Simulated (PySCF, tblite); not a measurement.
# C₂H₅P: metal-cation adducts

What do calculations give for the metal-cation adducts of C₂H₅P (`C1CP1`)?

Programs: tblite 0.8.0 and PySCF 2.14.0, with routines of our own; each step states its level. All values are computed. Atoms count from 0.

## (1) The system as given

8 atoms, charge 0, multiplicity 1; geometry from: start built from the parent or by distance geometry.

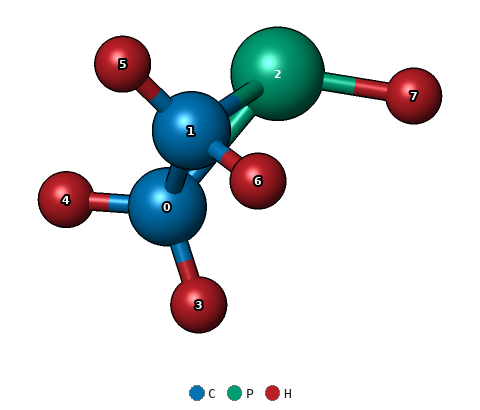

The starting geometry (carbon blue, phosphorus teal, hydrogen red).

## (2) Optimising the geometry with GFN2-xTB

The job: settings as JSON, then the geometry in Å.

```
{"job": {"kind": "relax", "xc": "GFN2-xTB", "basis": "xTB"}, "charge": 0, "multiplicity": 1}
C     -0.705100    -0.484100     0.011500
C      0.019300     0.827300    -0.106000
P      1.024500    -0.697700    -0.590400
H     -1.010700    -0.789900     1.006300
H     -1.559700    -0.568500    -0.710500
H     -0.166000     1.522500    -0.915400
H      0.337400     1.230900     0.902500
H      2.078500    -1.021700     0.352900
```

The run is started by

```bash
$ OMP_NUM_THREADS=1 python redox_run.py task.json out
```

The driver reads the jobs from task.json and runs them one after another.

The log of the run:

```text
step      E/eV     max force
  0    -252.61328    2.314
  1    -252.77583    1.364
  2    -252.91158    1.293
  3    -253.00473    1.198
  4    -253.06926    0.961
  5    -253.13119    0.697
  6    -253.17022    0.543
  7    -253.18998    0.520
  8    -253.21091    0.406
  9    -253.22530    0.428
 10    -253.24012    0.294
 11    -253.24790    0.230
 12    -253.25133    0.140
 13    -253.25296    0.121
 14    -253.25412    0.094
 15    -253.25518    0.090
 16    -253.25578    0.056
 17    -253.25602    0.041
 18    -253.25616    0.033
 19    -253.25631    0.039
 20    -253.25648    0.044
 21    -253.25662    0.038
 22    -253.25669    0.020
 23    -253.25672    0.013
 24    -253.25673    0.010
 25    -253.25675    0.010
 26    -253.25676    0.009
```

The steps of the relaxation:

```csv
step,energy from step 0 (eV),largest force (eV/Å)
0,0.0000,2.3143
1,-0.1626,1.3645
2,-0.2983,1.2932
3,-0.3914,1.1983
4,-0.4560,0.9606
5,-0.5179,0.6969
6,-0.5569,0.5426
7,-0.5767,0.5199
8,-0.5976,0.4060
9,-0.6120,0.4278
10,-0.6268,0.2944
11,-0.6346,0.2300
12,-0.6380,0.1401
13,-0.6397,0.1211
14,-0.6408,0.0935
15,-0.6419,0.0902
16,-0.6425,0.0558
17,-0.6427,0.0412
18,-0.6429,0.0330
19,-0.6430,0.0392
20,-0.6432,0.0445
21,-0.6433,0.0378
22,-0.6434,0.0195
23,-0.6434,0.0134
24,-0.6435,0.0102
25,-0.6435,0.0102
26,-0.6435,0.0095
```

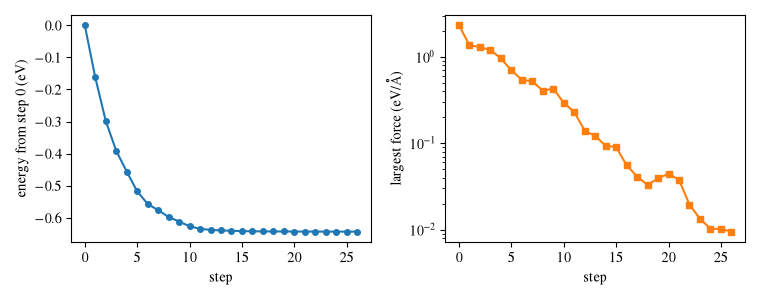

Energy and force, step by step.

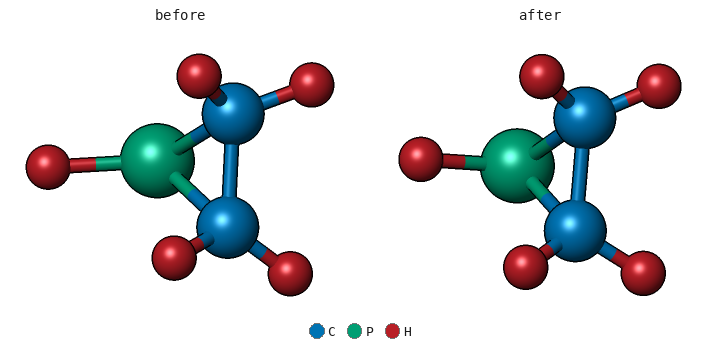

The geometry before (left) and after (right).

Close pairs (by a distance rule), those that changed most:

| bond | before (Å) | after (Å) | change (Å) |
| --- | --- | --- | --- |
| C1–H6 | 1.132 | 1.081 | -0.051 |
| P2–H7 | 1.451 | 1.402 | -0.049 |
| C1–P2 | 1.890 | 1.846 | -0.044 |
| C0–H4 | 1.122 | 1.082 | -0.040 |
| C0–H3 | 1.085 | 1.081 | -0.004 |
| C0–C1 | 1.503 | 1.500 | -0.003 |
| C0–P2 | 1.844 | 1.846 | +0.002 |
| C1–H5 | 1.083 | 1.082 | -0.001 |

The end geometry stands in the next job.

## (3) Vibrational analysis with GFN2-xTB

The job: settings as JSON, then the geometry in Å.

```
{"job": {"kind": "ir", "xc": "GFN2-xTB", "basis": "xTB"}, "charge": 0, "multiplicity": 1}
C     -0.663208    -0.475309     0.001691
C      0.105417     0.809205    -0.095760
P      1.024307    -0.663912    -0.722374
H     -0.846482    -0.895304     0.980648
H     -1.489215    -0.608100    -0.685030
H     -0.216525     1.520180    -0.845534
H      0.452869     1.273054     0.816686
H      1.650951    -0.940989     0.500542
```

The log of the run:

```text
mode    cm-1     km/mol
  1     619.4      0.01
  2     688.2      2.01
  3     725.2      9.18
  4     788.2      0.95
  5     805.1      0.31
  6     888.3      2.79
  7     973.8     15.75
  8    1012.3      6.16
  9    1012.4      6.50
 10    1143.0      0.86
 11    1143.2     11.04
 12    1404.3      0.00
 13    1433.6      2.12
 14    2238.7    201.66
 15    3050.4      7.24
 16    3052.5      0.81
 17    3060.7      2.60
 18    3076.9     25.47
ZPE 162.191  H(298)-E 174.082  G(298)-E 95.401 kJ/mol  S 263.90 J/(mol K)
```

Which atoms move in the most intense modes:

| cm⁻¹ | km/mol | atoms |
| --- | --- | --- |
| 725 | 9.2 | C1 34 %, C0 34 %, P2 11 % |
| 974 | 15.8 | H7 33 %, H6 25 %, H3 25 % |
| 1012 | 6.2 | H5 52 %, C1 15 %, H7 14 %, H6 14 % |
| 1012 | 6.5 | H4 51 %, C0 16 %, H3 14 %, H7 12 % |
| 1143 | 11.0 | C1 37 %, C0 36 % |
| 2239 | 201.7 | H7 97 % |
| 3050 | 7.2 | H4 52 %, H5 37 % |
| 3077 | 25.5 | H3 30 %, H6 29 %, H5 16 %, H4 15 % |

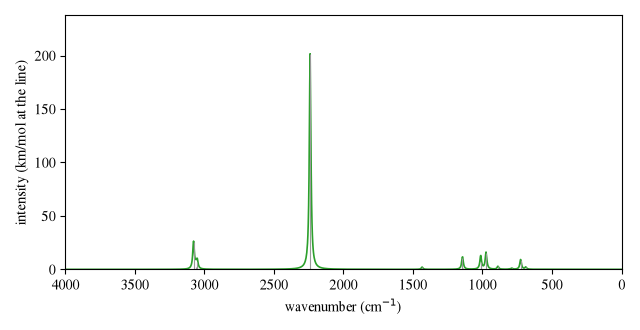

The infrared spectrum from these modes, unscaled. Lines are broadened to a width of 14 cm⁻¹ (Lorentzian).

## (4) Relaxing the molecule at PBE0-D3(BJ)/def2-SVP

Settings changed since step 3:

```diff
@@ -1,2 +1,2 @@
-{"job": {"kind": "ir", "xc": "GFN2-xTB", "basis": "xTB"}, "charge": 0, "multiplicity": 1}
+{"job": {"xc": "PBE0", "basis": "def2-SVP", "d3": "d3bj", "grid": 1, "kind": "geom"}, "charge": 0, "multiplicity": 1}
 C     -0.663208    -0.475309     0.001691
```

The log of the run:

```text
step   0  E = -420.15408585  max force = 0.013953
step   1  E = -420.15509084  max force = 0.002266
step   2  E = -420.15511545  max force = 0.000210
step   3  E = -420.15511551  max force = 0.000026
optimisation converged
```

It took 9.2 s on 1 thread of Arm Neoverse N1, shared host.

Step by step:

| step | energy from step 0 (eV) | largest force component (eV/Å) |
| --- | --- | --- |
| 0 | 0.0000 | 0.7175 |
| 1 | -0.0273 | 0.1165 |
| 2 | -0.0280 | 0.0108 |
| 3 | -0.0280 | 0.0013 |

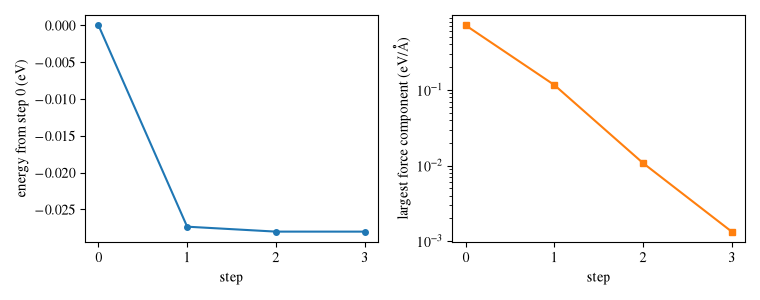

Energy and largest force along the relaxation.

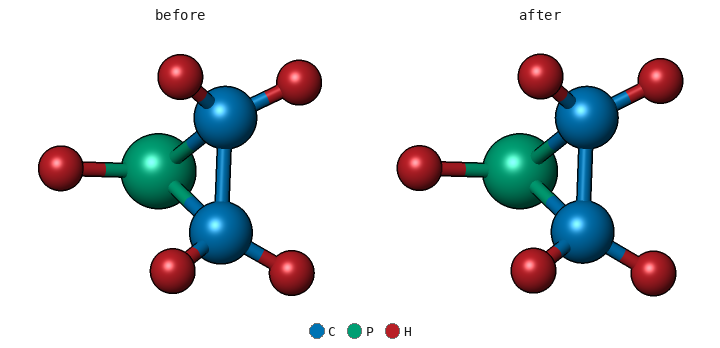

The geometry before (left) and after (right).

Distances of close pairs at the start and the end, largest changes first:

```csv
bond,before (Å),after (Å),change (Å)
P2–H7,1.402,1.430,+0.029
C1–P2,1.846,1.863,+0.018
C0–P2,1.846,1.863,+0.017
C0–H3,1.081,1.093,+0.013
C1–H6,1.081,1.093,+0.013
C1–H5,1.082,1.095,+0.012
C0–H4,1.082,1.095,+0.012
C0–C1,1.500,1.488,-0.012
```

The final coordinates are the input of the step that follows.

```csv
at the end point,value
point group (found at 0.08 Å tolerance),Cs
"rotational constants (GHz, main isotopes)","20.184, 9.751, 7.635"
dipole moment (D),1.25
```

## (5) Harmonic vibrations (C2H5P): PBE0-D3(BJ)/def2-SVP

The job: settings as JSON, then the geometry in Å.

```
{"job": {"xc": "PBE0", "basis": "def2-SVP", "d3": "d3bj", "grid": 2, "kind": "hessian"}, "charge": 0, "multiplicity": 1}
C     -0.668214    -0.465683     0.004964
C      0.089704     0.811613    -0.090646
P      1.029120    -0.661506    -0.738697
H     -0.844641    -0.895411     0.994875
H     -1.496178    -0.622941    -0.693747
H     -0.217056     1.532765    -0.855012
H      0.445314     1.277997     0.832232
H      1.687202    -0.959262     0.495866
```

The log of the run:

```text
coarse grid: 6896 points
cycle   1  E = -420.0918182690  dE =  1.755e-01  |g| = 2.209e-01  |ddm| = 2.796e+00
cycle   2  E = -420.0825250620  dE =  9.293e-03  |g| = 2.875e-01  |ddm| = 5.038e-01
cycle   3  E = -420.1056248138  dE = -2.310e-02  |g| = 3.203e-02  |ddm| = 3.236e-01
cycle   4  E = -420.1059578075  dE = -3.330e-04  |g| = 9.873e-03  |ddm| = 7.972e-02
cycle   5  E = -420.1059913779  dE = -3.357e-05  |g| = 2.077e-03  |ddm| = 2.187e-02
cycle   6  E = -420.1059925850  dE = -1.207e-06  |g| = 2.338e-04  |ddm| = 3.369e-03
final grid: 61208 points
cycle   7  E = -420.1551087839  dE = -8.374e-06  |g| = 6.153e-03  |ddm| = 1.918e-02
cycle   8  E = -420.1550947564  dE =  1.403e-05  |g| = 9.220e-03  |ddm| = 1.561e-02
cycle   9  E = -420.1551192376  dE = -2.448e-05  |g| = 3.007e-04  |ddm| = 1.045e-02
cycle  10  E = -420.1551192761  dE = -3.851e-08  |g| = 4.294e-05  |ddm| = 7.263e-04
cycle  11  E = -420.1551192767  dE = -6.303e-10  |g| = 1.508e-05  |ddm| = 9.605e-05
cycle  12  E = -420.1551192768  dE = -7.617e-11  |g| = 2.176e-06  |ddm| = 2.500e-05
converged SCF energy = -420.1551192768

mode    cm-1
  1     587.5
  2     646.6
  3     685.3
  4     781.9
  5     803.7
  6     929.0
  7     989.9
  8    1022.6
  9    1027.8
 10    1126.9
 11    1193.0
 12    1419.4
 13    1453.0
 14    2387.2
 15    3149.5
 16    3153.3
 17    3243.5
 18    3254.4
ZPE 166.606  H(298)-E 178.594  G(298)-E 99.719 kJ/mol  S 264.55 J/(mol K)
```

Run time: 69 s. Hardware: 1 thread of Arm Neoverse N1, shared host; peak memory 1.1 GiB.

Zero-point energy 166.61 kJ/mol (xTB gave 162.19).

## (6) Single point (C2H5P): wB97X-D3(BJ)/def2-TZVP

Geometry: PBE0-D3(BJ)/def2-SVP.

Settings changed since step 5:

```diff
@@ -1,2 +1,2 @@
-{"job": {"xc": "PBE0", "basis": "def2-SVP", "d3": "d3bj", "grid": 2, "kind": "hessian"}, "charge": 0, "multiplicity": 1}
+{"job": {"kind": "sp", "xc": "wB97X", "basis": "def2-TZVP", "d3": "d3bj", "grid": 2}, "charge": 0, "multiplicity": 1}
 C     -0.668214    -0.465683     0.004964
```

The log of the run:

```text
coarse grid: 6896 points
cycle   1  E = -420.6386950509  dE =  2.843e-01  |g| = 1.680e-01  |ddm| = 1.988e+00
cycle   2  E = -420.6483597545  dE = -9.665e-03  |g| = 4.498e-02  |ddm| = 2.224e-01
cycle   3  E = -420.6489827790  dE = -6.230e-04  |g| = 1.684e-02  |ddm| = 7.514e-02
cycle   4  E = -420.6490892911  dE = -1.065e-04  |g| = 9.873e-03  |ddm| = 2.831e-02
cycle   5  E = -420.6491171204  dE = -2.783e-05  |g| = 1.647e-03  |ddm| = 1.273e-02
cycle   6  E = -420.6491195279  dE = -2.407e-06  |g| = 7.484e-04  |ddm| = 5.935e-03
final grid: 61208 points
cycle   7  E = -420.6442187249  dE = -2.164e-05  |g| = 2.583e-03  |ddm| = 1.835e-02
cycle   8  E = -420.6442193272  dE = -6.023e-07  |g| = 2.352e-03  |ddm| = 3.342e-03
cycle   9  E = -420.6442206590  dE = -1.332e-06  |g| = 1.655e-04  |ddm| = 1.528e-03
cycle  10  E = -420.6442206824  dE = -2.341e-08  |g| = 5.951e-05  |ddm| = 5.290e-04
cycle  11  E = -420.6442206853  dE = -2.941e-09  |g| = 2.342e-05  |ddm| = 1.784e-04
converged SCF energy = -420.6442206853
```

It took 8.2 s on 1 thread of Arm Neoverse N1, shared host; peak memory 0.56 GiB.

The fields below are evaluated on a grid from the run's orbitals.

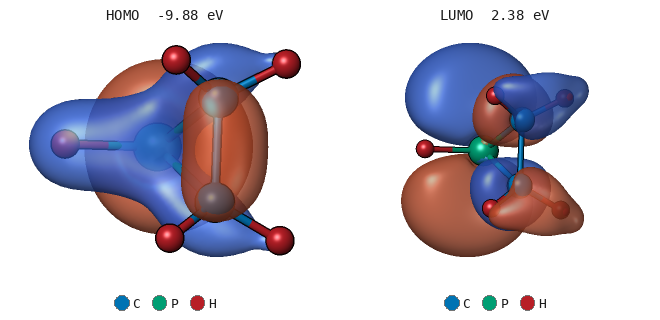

wB97X/def2-TZVP orbitals near the gap, drawn at the value that encloses 70 % of each; the two colours are the two signs.

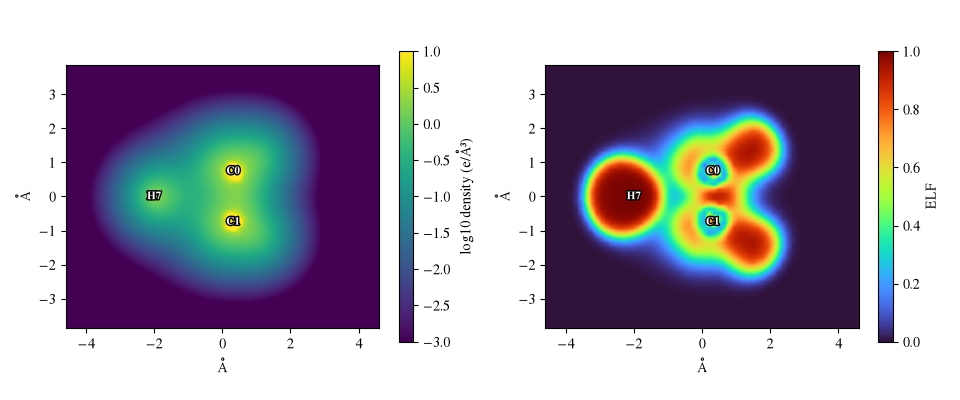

Density (left) and ELF (right) in a plane through or near 3 of the atoms.

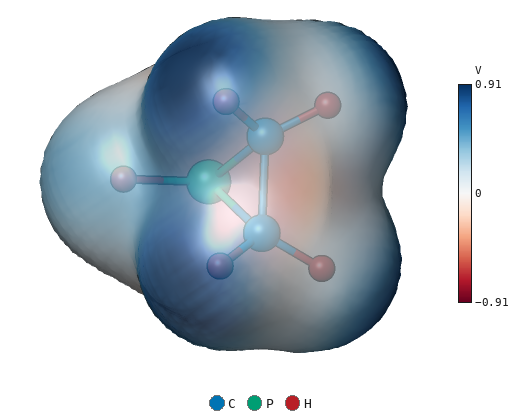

The potential that a unit positive charge feels on the 0.002 e/bohr³ surface, from -0.82 V near P2 to 0.91 V near H3.

## (7) Geometry optimisation with GFN2-xTB

This step treats C₂H₅CuP+, `C1CP1.[Cu+]`.

The job: settings as JSON, then the geometry in Å.

```
{"job": {"kind": "relax", "xc": "GFN2-xTB", "basis": "xTB"}, "charge": 1, "multiplicity": 1}
C     -0.652000    -0.471800    -0.000300
C      0.079000     0.820300    -0.113700
P      1.046600    -0.669100    -0.735500
H     -0.847100    -0.880800     0.974300
H     -1.499400    -0.626800    -0.682400
H     -0.228100     1.531000    -0.863800
H      0.445700     1.283800     0.821200
H      1.698600    -0.950200     0.500900
Cu     2.025300    -1.423400    -2.920100
```

The log of the run:

```text
step      E/eV     max force
  0    -347.51140    1.146
  1    -347.57220    0.964
  2    -347.61589    0.946
  3    -347.64669    0.870
  4    -347.70441    1.005
  5    -347.74093    0.664
  6    -347.75500    0.366
  7    -347.76152    0.283
  8    -347.76450    0.290
  9    -347.76866    0.167
 10    -347.77073    0.142
 11    -347.77266    0.132
 12    -347.77450    0.187
 13    -347.77703    0.209
 14    -347.78038    0.200
 15    -347.78452    0.197
 16    -347.78825    0.186
 17    -347.79048    0.118
 18    -347.79133    0.086
 19    -347.79183    0.073
 20    -347.79248    0.099
 21    -347.79307    0.101
 22    -347.79336    0.051
 23    -347.79344    0.021
 24    -347.79347    0.019
 25    -347.79351    0.025
 26    -347.79355    0.024
 27    -347.79358    0.016
 28    -347.79359    0.010
 29    -347.79360    0.010
```

Hardware: 1 thread of Arm Neoverse N1, shared host.

Relaxation path:

```
step  energy from step 0 (eV)  largest force (eV/Å)
   0                   0.0000                1.1465
   1                  -0.0608                0.9644
   2                  -0.1045                0.9464
   3                  -0.1353                0.8696
   4                  -0.1930                1.0053
   5                  -0.2295                0.6636
   6                  -0.2436                0.3663
   7                  -0.2501                0.2827
   8                  -0.2531                0.2896
   9                  -0.2573                0.1672
  10                  -0.2593                0.1423
  11                  -0.2613                0.1322
  12                  -0.2631                0.1873
  13                  -0.2656                0.2088
  14                  -0.2690                0.1996
  15                  -0.2731                0.1972
  16                  -0.2769                0.1861
  17                  -0.2791                0.1181
  18                  -0.2799                0.0863
  19                  -0.2804                0.0727
  20                  -0.2811                0.0988
  21                  -0.2817                0.1014
  22                  -0.2820                0.0506
  23                  -0.2820                0.0210
  24                  -0.2821                0.0188
  25                  -0.2821                0.0250
  26                  -0.2822                0.0243
  27                  -0.2822                0.0156
  28                  -0.2822                0.0105
  29                  -0.2822                0.0099
```

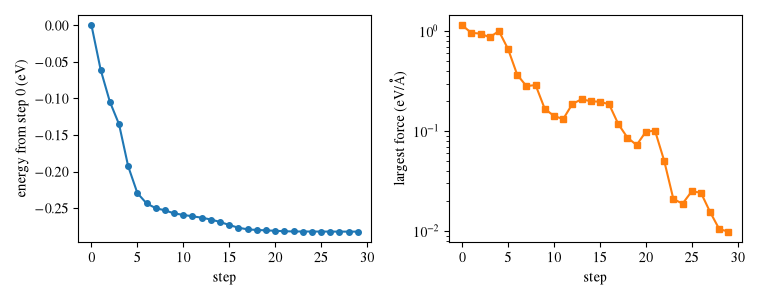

Energy and largest force along the relaxation.

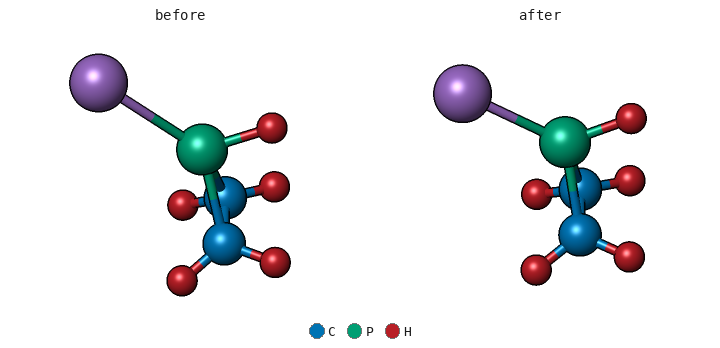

Before and after, at one scale.

Close pairs (by a distance rule), those that changed most:

```csv
bond,before (Å),after (Å),change (Å)
P2–Cu8,2.510,2.257,-0.253
C1–P2,1.882,1.822,-0.060
P2–H7,1.426,1.379,-0.047
C0–P2,1.861,1.822,-0.040
C1–H6,1.106,1.083,-0.023
C0–C1,1.489,1.511,+0.022
C0–H4,1.099,1.082,-0.016
C0–H3,1.075,1.083,+0.008
```

The final coordinates are the input of the step that follows.

## (8) Harmonic vibrations with GFN2-xTB

The job: settings as JSON, then the geometry in Å.

```
{"job": {"kind": "ir", "xc": "GFN2-xTB", "basis": "xTB"}, "charge": 1, "multiplicity": 1}
C     -0.627662    -0.504592    -0.045164
C      0.136739     0.794536    -0.149822
P      1.087768    -0.682277    -0.632198
H     -0.860099    -0.879704     0.943382
H     -1.419708    -0.678122    -0.762159
H     -0.147763     1.480618    -0.936987
H      0.420561     1.294087     0.767766
H      1.766657    -0.989549     0.528375
Cu     1.712183    -1.221994    -2.732542
```

The log of the run:

```text
mode    cm-1     km/mol
  1     105.2      2.54
  2     118.8      0.97
  3     252.7      2.32
  4     585.9      0.61
  5     706.0      0.68
  6     748.9      4.27
  7     775.2      8.18
  8     796.0      0.59
  9     868.2      1.58
 10     955.5     26.43
 11    1013.6      0.74
 12    1026.8     13.23
 13    1115.2      0.06
 14    1132.0      5.51
 15    1378.4     13.25
 16    1407.4      0.85
 17    2401.1     42.67
 18    3052.5      5.02
 19    3053.5     19.02
 20    3064.8      0.21
 21    3078.4      1.51
ZPE 165.300  H(298)-E 182.248  G(298)-E 86.438 kJ/mol  S 321.35 J/(mol K)
```

Which atoms move in the most intense modes:

| cm⁻¹ | km/mol | atoms |
| --- | --- | --- |
| 775 | 8.2 | H3 21 %, H6 21 %, H5 19 %, H4 19 % |
| 956 | 26.4 | H7 42 %, H6 16 %, H3 15 % |
| 1027 | 13.2 | H4 19 %, H5 18 %, H3 17 %, H6 17 % |
| 1132 | 5.5 | C1 37 %, C0 36 % |
| 1378 | 13.2 | H5 24 %, H6 23 %, H4 23 %, H3 22 % |
| 2401 | 42.7 | H7 97 % |
| 3052 | 5.0 | H6 38 %, H3 27 %, H5 17 %, H4 13 % |
| 3054 | 19.0 | H3 32 %, H6 25 %, H4 24 %, H5 15 % |

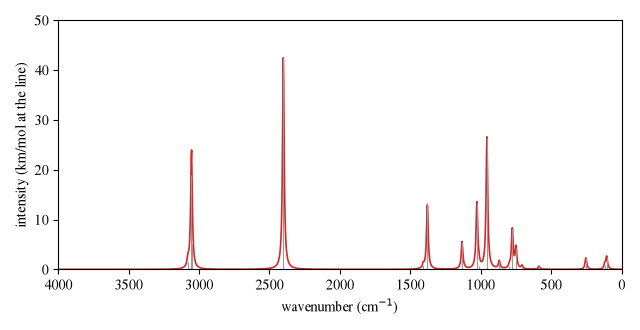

The infrared spectrum from these modes, unscaled. Lines are broadened to a width of 14 cm⁻¹ (Lorentzian).

(Part 1 of 3 ends here.)
